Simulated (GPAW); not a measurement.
# Polarising 1T-ZrSeTe monolayer with a field along the normal

The dipole of the cell at several fields, atoms fixed. What does the strongest field give, and what length does the slope stand for?

Set-up. GPAW 26.7.0, plane waves (400 eV), PAW setups, PBE, 9×9 mesh, a dipole layer in the vacuum; geometry relaxed without an applied field with GPAW. The cell's area is 13.02 Å², and e/ε0 = 180.95 V Å.

The runs, one held back:

```tsv
field (V/Å)	dipole (e Å)
−0.2	−0.0827
−0.1	−0.0421
−0.05	−0.0218
0.05	0.0189
0.1	0.0392
0.2	0.0798
0.3	?
```

**Question.** What is the dipole at 0.3 V/Å?

**Working.** A line through the 6 points has the slope α = 0.406 e Å per V/Å and the intercept p₀ = −0.0015 e Å (r.m.s. residual 2.4e−05). At 0.3 V/Å it gives p = −0.0015 + 0.406 × 0.3 = 0.1204 e Å; the run gives 0.1206 e Å, so the response stays linear to 0.1 % of the induced part. Dividing by ε0 and the area: α/(ε0 A) = 0.406 × 180.95 / 13.02 = 5.65 Å, against 3.37 Å between the outer nuclei.

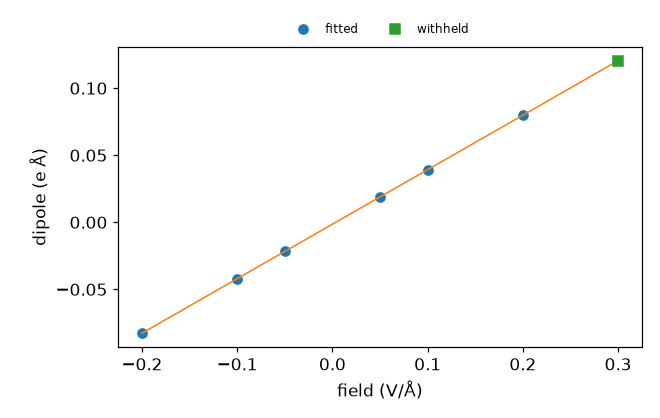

The line and the withheld run.

Caveats: This is the electronic response alone; ions that move would add to it in polar layers. No run was spin-polarised, so magnetic states weren't tested. Spin-orbit coupling is left out, which matters for the heavier atoms here.

Wall times in the study that this comes from, which may hold more runs than are used here (GPAW, PBE, ZrTeSe, 3 atoms, k-mesh 9×9), all on 1 thread of Arm Neoverse V2, shared host:

| run | cutoff | runs | wall time |
| --- | --- | --- | --- |
| relaxation | 600 eV | 1 | 4.8 min |
| whole script | 400 eV | 8 | 17 to 50 s each |

[Logs are printed without paths, hosts, clocks, repeated set-up lines and the standing remarks that a program may print on its own settings, such as how far it seeks lower states.]
